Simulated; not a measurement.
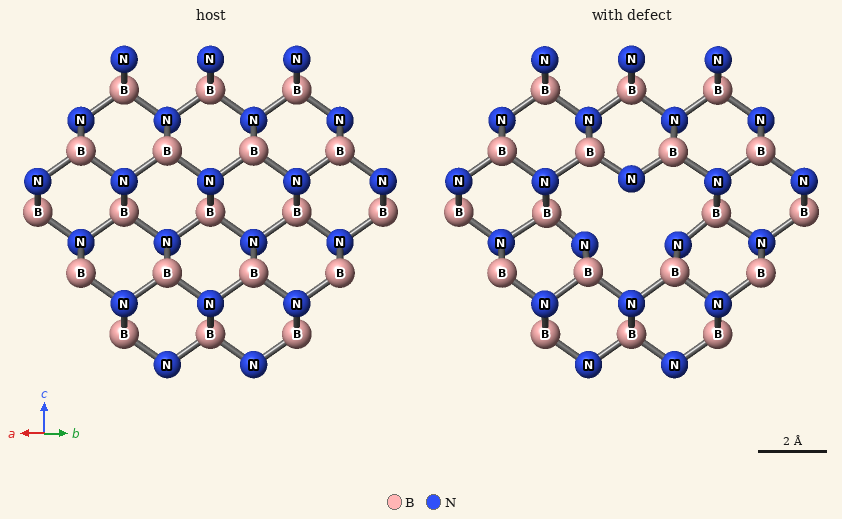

Left: perfect BN. Right: the same region with one point defect, after relaxing the atoms in a supercell of 64 sites. A ball-and-stick model of the atoms within 5.4 Å of one point, in a slice 4.2 Å thick across the line of sight, seen along [110].

These are results of DFT, PBEsol, PAW, plane waves, not measurements. Set-up: plane-wave cutoff 420 eV; k-point mesh 1 × 1 × 1; mesh shifted by (0.25, 0.25, 0.25); collinear spin. Fermi-Dirac smearing of 0.01 eV. A uniform background neutralises the charged cell. The axes drawn are those of the host's conventional cell.

Q: Which defect is it?

A: A boron atom is taken out (a vacancy).

The charge state of the cell is −3.

Q: How does the lattice respond?

A: Around the empty B site the host had 4 N at 1.56 Å; after relaxation the nearest atoms are 4 N at 1.69 Å. Of the host's atoms, a nitrogen atom moves furthest from its site, by 0.13 Å. The cell ends without a net magnetic moment.

Limits of the set-up: the periodic images lie only 7.2 Å apart, so the values are limited by the cell's size; the cell is charged, on a uniform background, and energies carry no finite-size correction.

Cost: the PBEsol relaxation behind this (63 atoms in its input) needed 34 s (wall time) on one NVIDIA H100 GPU, with 2 threads of AMD EPYC 7R13. Launch command: `dft run in.yaml --threads 2 --pin off --max-ram 30400MiB --runs-dir r --events-out ev --progress --plain --backend cuda --devices 0, --max-vram 18GiB`. The machine was shared, and the program was a development build.
